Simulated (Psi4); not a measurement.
## GaHClO: single-point calculation (part 1 of 2)

GaHClO, multiplicity 2, computed with PBE0/def2-TZVP, UKS, dispersion D4 (Psi4 1.11).

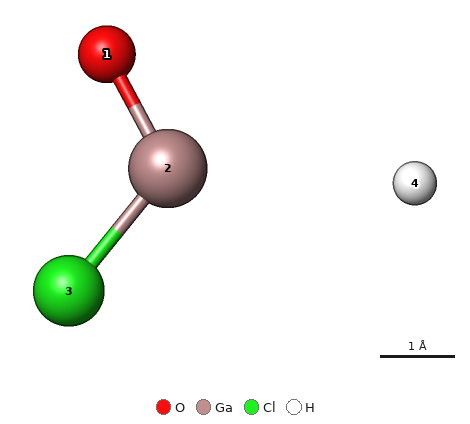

*The structure (ball-and-stick view, seen at a tilt; atoms are numbered from 1 in the order of the input). Sticks mark near contacts.*

Bond lengths as drawn: Cl–Ga 2.13 Å and Ga–O 1.80 Å.

### The input (job.dat)
```
memory 1600 MB

molecule {
  0 2
  O     -4.83614552    -3.22987076     0.49361536
  Ga    -1.49000748    -2.73476251     0.77896401
  Cl     0.43713523    -5.95032049     2.23405312
  H      1.34869754     2.77884227    -0.86114819
  units au
  symmetry c1
}

set globals {
  basis     def2-TZVP
  reference uks
}

set reference uhf
set stability_analysis follow
set max_attempts 5
energy("scf")
set reference uks
set stability_analysis none
set guess read
set guess_mix false

e, wfn = energy("pbe0-d4", return_wfn=True)
```

Launch command:
```bash
psi4 -i job.dat -o job.out -n 1
```

### What the program printed
```
Psi4 1.11 release

   => Loading Basis Set <=

    Name: DEF2-TZVP
    Role: ORBITAL
    Keyword: BASIS

         ---------------------------------------------------------
                                   SCF
                              UHF Reference
                        1 Threads,   1525 MiB Core
         ---------------------------------------------------------

  ==> Geometry <==

    Molecular point group: c1
    Full point group: C1

    Geometry (in Bohr), charge = 0, multiplicity = 2:

       Center              X                  Y                   Z               Mass
    ------------   -----------------  -----------------  -----------------  -----------------
         O           -3.484517588693     0.454515653690    -0.654800845131    15.994914619570
         GA          -0.138379548693     0.949623903690    -0.369452195131    68.925573500000
         CL           1.788763161307    -2.265934076310     1.085636914869    34.968852682000
         H            2.700325471307     6.463228683690    -2.009564395131     1.007825032230

  Running in c1 symmetry.

  Rotational constants: A =      0.41352  B =      0.11625  C =      0.09074 [cm^-1]
  Rotational constants: A =  12396.94284  B =   3485.11052  C =   2720.34832 [MHz]
  Nuclear repulsion =  233.678588455775582

  Charge       = 0
  Multiplicity = 2
  Electrons    = 57
  Nalpha       = 29
  Nbeta        = 28

  ==> Algorithm <==

  SCF Algorithm Type is DF.
  DIIS enabled.
  MOM disabled.
  Fractional occupation disabled.
  Guess Type is SAD.
  Energy threshold   = 1.00e-06
  Density threshold  = 1.00e-06
  Integral threshold = 1.00e-12

  ==> Primary Basis <==

  Basis Set: DEF2-TZVP
    Blend: DEF2-TZVP
    Number of shells: 44
    Number of basis functions: 122
    Number of Cartesian functions: 139
    Spherical Harmonics?: true
    Max angular momentum: 3

   => Loading Basis Set <=

    Name: (DEF2-TZVP AUX)
    Role: JKFIT
    Keyword: DF_BASIS_SCF

  ==> Integral Setup <==

  DFHelper Memory: AOs need 0.057 GiB; user supplied 1.118 GiB.
  SCF_SUBTYPE=INCORE selected. In-core MEM_DF algorithm will be used.
  Using in-core AOs.

  ==> MemDFJK: Density-Fitted J/K Matrices <==

    J tasked:                   Yes
    K tasked:                   Yes
    wK tasked:                   No
    Memory [MiB]:              1144
    Algorithm:                 Core
    Schwarz Cutoff:           1E-12
    Mask sparsity (%):       5.6571
    Fitting Condition:        1E-10

   => Auxiliary Basis Set <=

  Basis Set: (DEF2-TZVP AUX)
    Blend: DEF2-UNIVERSAL-JKFIT
    Number of shells: 129
    Number of basis functions: 489
    Number of Cartesian functions: 639
    Spherical Harmonics?: true
    Max angular momentum: 5

  Minimum eigenvalue in the overlap matrix is 7.6439852861E-03.
  Reciprocal condition number of the overlap matrix is 1.8340306727E-03.
    Using symmetric orthogonalization.

  ==> Pre-Iterations <==

  SCF Guess: Superposition of Atomic Densities via on-the-fly atomic UHF (no occupation information).

   -------------------------
    Irrep   Nso     Nmo
   -------------------------
     A        122     122
   -------------------------
    Total     122     122
   -------------------------

  ==> Iterations <==

                           Total Energy        Delta E     RMS |[F,P]|

   @DF-UHF iter SAD: -2453.16695223147462   -2.45317e+03   0.00000e+00
   @DF-UHF iter   1: -2456.16785208486681   -3.00090e+00   2.42644e-02 ADIIS/DIIS
   @DF-UHF iter   2: -2452.09790549567879    4.06995e+00   4.43805e-02 ADIIS/DIIS
   @DF-UHF iter   3: -2457.96148342764855   -5.86358e+00   1.89706e-03 ADIIS/DIIS
   @DF-UHF iter   4: -2458.05734524124591   -9.58618e-02   1.29945e-03 ADIIS/DIIS
   @DF-UHF iter   5: -2458.08915484932913   -3.18096e-02   8.14859e-04 ADIIS/DIIS
   @DF-UHF iter   6: -2458.11065565660374   -2.15008e-02   5.05775e-04 ADIIS/DIIS
   @DF-UHF iter   7: -2458.12690423077720   -1.62486e-02   5.08482e-04 ADIIS/DIIS
   @DF-UHF iter   8: -2458.13472731051479   -7.82308e-03   4.98018e-04 ADIIS/DIIS
   @DF-UHF iter   9: -2458.14426689591028   -9.53959e-03   4.67780e-04 ADIIS/DIIS
   @DF-UHF iter  10: -2458.16436097615042   -2.00941e-02   2.11480e-04 ADIIS/DIIS
   @DF-UHF iter  11: -2458.15960408878618    4.75689e-03   3.96781e-04 ADIIS/DIIS
   @DF-UHF iter  12: -2458.16305926342829   -3.45517e-03   3.63537e-04 ADIIS/DIIS
   @DF-UHF iter  13: -2458.16468011688767   -1.62085e-03   3.47827e-04 ADIIS/DIIS
   @DF-UHF iter  14: -2458.16691907461927   -2.23896e-03   3.99628e-04 ADIIS/DIIS
   @DF-UHF iter  15: -2458.16704027156948   -1.21197e-04   3.88469e-04 ADIIS/DIIS
   @DF-UHF iter  16: -2458.16778812439452   -7.47853e-04   3.91892e-04 ADIIS/DIIS
   @DF-UHF iter  17: -2458.16861504810549   -8.26924e-04   3.73078e-04 ADIIS/DIIS
   @DF-UHF iter  18: -2458.16908465154256   -4.69603e-04   3.89696e-04 ADIIS/DIIS
   @DF-UHF iter  19: -2458.17282259154490   -3.73794e-03   9.19268e-05 DIIS
   @DF-UHF iter  20: -2458.17311326640265   -2.90675e-04   9.74069e-05 DIIS
   @DF-UHF iter  21: -2458.17316525799151   -5.19916e-05   8.76501e-05 DIIS
   @DF-UHF iter  22: -2458.17319551993160   -3.02619e-05   6.76771e-05 DIIS
   @DF-UHF iter  23: -2458.17323867058712   -4.31507e-05   4.30504e-05 DIIS
   @DF-UHF iter  24: -2458.17325369508217   -1.50245e-05   7.37154e-06 DIIS
   @DF-UHF iter  25: -2458.17325466387956   -9.68797e-07   3.33221e-06 DIIS
   @DF-UHF iter  26: -2458.17325496503599   -3.01156e-07   1.06416e-06 DIIS
   @DF-UHF iter  27: -2458.17325501158712   -4.65511e-08   3.57372e-07 DIIS
  Energy and wave function converged.

    Wavefunction stable under totally symmetric rotations.
    Lowest totally symmetric eigenvalue: 0.011501
    Lowest UHF->UHF stability eigenvalues:
       A 0.011501

    Stability analysis over.

  ==> Post-Iterations <==

   @Spin Contamination Metric:   9.298630930E-01
   @S^2 Expected:                7.500000000E-01
   @S^2 Observed:                1.679863093E+00
   @S   Expected:                5.000000000E-01
   @S   Observed:                5.000000000E-01

    Orbital Energies [Eh]
    ---------------------

    Alpha Occupied:

       1A   -378.870512     2A   -104.830106     3A    -48.220672
       4A    -42.550526     5A    -42.547985     6A    -42.547008
       7A    -20.607765     8A    -10.559138     9A     -8.025346
      10A     -8.025116    11A     -8.023299    12A     -6.448745
      13A     -4.546009    14A     -4.543367    15A     -4.539486
      16A     -1.344371    17A     -1.262386    18A     -1.257245
      19A     -1.255424    20A     -1.252313    21A     -1.230943
      22A     -1.073808    23A     -0.631598    24A     -0.598935
      25A     -0.539478    26A     -0.515058    27A     -0.511250
      28A     -0.474573    29A     -0.470485

    Alpha Virtual:

      30A     -0.006073    31A      0.068169    32A      0.141416
      33A      0.158205    34A      0.281000    35A      0.291973
      36A      0.297502    37A      0.317756    38A      0.321712
      39A      0.367124    40A      0.370648    41A      0.372241
      42A      0.409455    43A      0.478633    44A      0.519938
      45A      0.539211    46A      0.573049    47A      0.610065
      48A      0.637730    49A      0.664139    50A      0.695264
      51A      0.711993    52A      0.720395    53A      0.784408
      54A      0.805612    55A      0.915323    56A      0.960324
      57A      0.989634    58A      1.002437    59A      1.064602
      60A      1.091160    61A      1.128294    62A      1.138866
      63A      1.178132    64A      1.227976    65A      1.319686
      66A      1.319847    67A      1.364758    68A      1.495781
      69A      1.586280    70A      1.589366    71A      1.681150
      72A      1.783774    73A      1.803058    74A      2.100020
      75A      2.120086    76A      2.152347    77A      2.183122
      78A      2.189805    79A      2.193882    80A      2.221383
      81A      2.282081    82A      2.410005    83A      2.411694
      84A      2.437506    85A      2.441571    86A      2.473330
      87A      2.521946    88A      2.522013    89A      2.553757
      90A      2.559388    91A      2.587891    92A      2.588686
      93A      2.620358    94A      2.626122    95A      2.769300
      96A      2.884647    97A      3.072397    98A      3.075231
      99A      3.142764   100A      3.247911   101A      3.645713
     102A      3.673589   103A      3.812230   104A      4.616961
     105A      5.510885   106A      5.525855   107A      5.542349
     108A      5.565306   109A      5.600846   110A      5.615550
     111A      5.645912   112A      5.758076   113A      6.695091
     114A      6.703977   115A      6.965176   116A      6.997455
     117A      7.255290   118A     11.499724   119A     11.511672
     120A     11.821650   121A     25.598479   122A     44.854700

    Beta Occupied:

       1A   -378.873101     2A   -104.831549     3A    -48.222307
       4A    -42.550560     5A    -42.549257     6A    -42.547448
       7A    -20.572414     8A    -10.560571     9A     -8.029172
      10A     -8.025778    11A     -8.025764    12A     -6.455139
      13A     -4.548638    14A     -4.546281    15A     -4.542011
      16A     -1.278547    17A     -1.263584    18A     -1.258440
      19A     -1.257237    20A     -1.251986    21A     -1.148398
      22A     -1.082837    23A     -0.611115    24A     -0.522139
      25A     -0.494899    26A     -0.478016    27A     -0.469737
      28A     -0.371001

    Beta Virtual:

      29A      0.032902    30A      0.039912    31A      0.059533
      32A      0.134757    33A      0.182209    34A      0.270646
      35A      0.279955    36A      0.285567    37A      0.297031
      38A      0.307889    39A      0.345239    40A      0.375778
      41A      0.392426    42A      0.473080    43A      0.501385
      44A      0.515098    45A      0.533373    46A      0.559337
      47A      0.612794    48A      0.638116    49A      0.683766
      50A      0.712197    51A      0.718325    52A      0.730461
      53A      0.784291    54A      0.818877    55A      0.927208
      56A      0.943878    57A      0.985136    58A      0.985545
      59A      1.057967    60A      1.070755    61A      1.108932
      62A      1.123467    63A      1.165997    64A      1.223439
      65A      1.308209    66A      1.308804    67A      1.365889
      68A      1.498708    69A      1.714251    70A      1.716258
      71A      1.791584    72A      1.856157    73A      1.873148
      74A      2.109166    75A      2.119252    76A      2.175381
      77A      2.188063    78A      2.192564    79A      2.195681
      80A      2.222113    81A      2.293284    82A      2.409279
      83A      2.411076    84A      2.429962    85A      2.437142
      86A      2.478774    87A      2.516389    88A      2.549809
      89A      2.550803    90A      2.576732    91A      2.584766
      92A      2.602560    93A      2.618076    94A      2.652357
      95A      2.764312    96A      2.879847    97A      3.099822
      98A      3.140042    99A      3.201784   100A      3.277513
     101A      3.663319   102A      3.665271   103A      3.789825
     104A      4.615898   105A      5.546729   106A      5.585797
     107A      5.590886   108A      5.604054   109A      5.621061
     110A      5.650892   111A      5.658392   112A      5.774337
     113A      6.789304   114A      6.797918   115A      7.011810
     116A      7.045626   117A      7.284260   118A     11.499168
     119A     11.510161   120A     11.817765   121A     25.596593
     122A     44.873522

    Final Occupation by Irrep:
              A
    DOCC [    28 ]
    SOCC [     1 ]
    NA   [    29 ]
    NB   [    28 ]

  @DF-UHF Final Energy: -2458.17325501158712

   => Energetics <=

    Nuclear Repulsion Energy =            233.6785884557755821
    One-Electron Energy =               -3890.0330404041337715
    Two-Electron Energy =                1198.1811969367706752
    Total Energy =                      -2458.1732550115875711

  UHF NO Occupations:
  HONO-2 :   27  A 1.9976936
  HONO-1 :   28  A 1.2856857
  HONO-0 :   29  A 1.0000000
  LUNO+0 :   30  A 0.7143143
  LUNO+1 :   31  A 0.0023064
  LUNO+2 :   32  A 0.0018410
  LUNO+3 :   33  A 0.0009573

Computation Completed

Properties will be evaluated at   0.000000,   0.000000,   0.000000 [a0]

Properties computed using the SCF density matrix

 Multipole Moments:

 ------------------------------------------------------------------------------------
     Multipole            Electronic (a.u.)      Nuclear  (a.u.)        Total (a.u.)
 ------------------------------------------------------------------------------------

 L = 1.  Multiply by 2.5417464519 to convert [e a0] to [Debye]
 Dipole X            :         -0.3603837            0.9433925            0.5830088
 Dipole Y            :         -0.2745978            1.0168156            0.7422178
 Dipole Z            :          0.0530536           -0.2451617           -0.1921080
 Magnitude           :                                                    0.9631678

 ------------------------------------------------------------------------------------

	total time  =         14 seconds =       0.23 minutes

   => Loading Basis Set <=

    Name: DEF2-TZVP
    Role: ORBITAL
    Keyword: BASIS

   => PBE0-D4(BJ,EEQ)ATM: Empirical Dispersion <=

        a1 =       0.400856
        a2 =       5.029288
       alp =      16.000000
        s6 =       1.000000
        s8 =       1.200655
        s9 =       1.000000
        ga =       3.000000
        gc =       2.000000
        wf =       6.000000
```

Cost: the Psi4 run behind this (4 atoms in its input) needed 30 s on one thread of AMD EPYC 7R43 (Zen 3). The host was shared with other jobs, which can slow a run.
